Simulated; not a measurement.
Ligand exchange: SnH2(CH3)F + C2H6F2Si2 → SnH2(CH3)(SiH3) + C2H3F3Si

Species: SnH2(CH3)F, singlet; C2H6F2Si2 `C=C[Si](F)(F)[SiH3]`, singlet; SnH2(CH3)(SiH3), singlet; C2H3F3Si `C=C[Si](F)(F)F`, singlet. The partners trade F for SiH3: Sn–F and Si–SiH3 bonds give way to Sn–SiH3 and Si–F.

Shapes, held fixed at every level: PBE0-D4/def2-TZVP. Flexible molecules stand in one conformer, not always the lowest. Programs: an electronic-structure code. Electronic energies: no zero-point or thermal term.

| level | kind | ΔE (kJ/mol) | less CCSD(T)/def2-TZVPP |
| --- | --- | --- | --- |
| HF/def2-TZVPP | Hartree–Fock | -141.5 | -0.1 |
| PBE-D4/def2-TZVPP | GGA | -117.4 | +24.0 |
| r2SCAN-D4/def2-TZVPP | meta-GGA | -130.5 | +10.9 |
| PBE0-D4/def2-TZVPP | global hybrid | -129.4 | +12.0 |
| wB97M-V/def2-TZVPP | range-separated hybrid | -134.9 | +6.5 |
| MP2/def2-TZVPP | perturbation theory | -146.9 | -5.5 |
| CCSD(T)/def2-TZVPP | coupled cluster or CI | -141.4 | 0.0 |

The highest level, CCSD(T)/def2-TZVPP, gives ΔE = -141.4 kJ/mol; the levels span -146.9 to -117.4. The column of differences is taken from that level and isn't an error. No measured value is set beside it here. For atoms past krypton def2 sets carry core potentials with scalar relativity. Outer-core shells of Sn are correlated in most correlated rows, in sets that cover them unevenly.

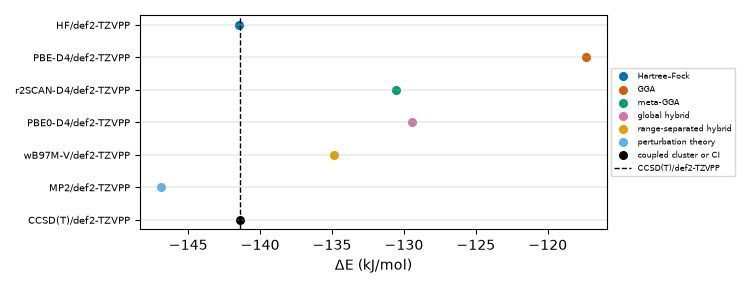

The values of the table, level by level.

Cost: 23 timed runs behind this (inputs of 8 to 12 atoms) took 2.2 s to 2.3 min of wall time each (median 4.2 s), on 2 to 4 threads of AMD EPYC 7R13 or Intel Xeon Platinum 8259CL (where recorded), plus one NVIDIA H100 GPU for 5 of the runs. Some hosts and some GPUs were shared with other jobs. The program was a development build.
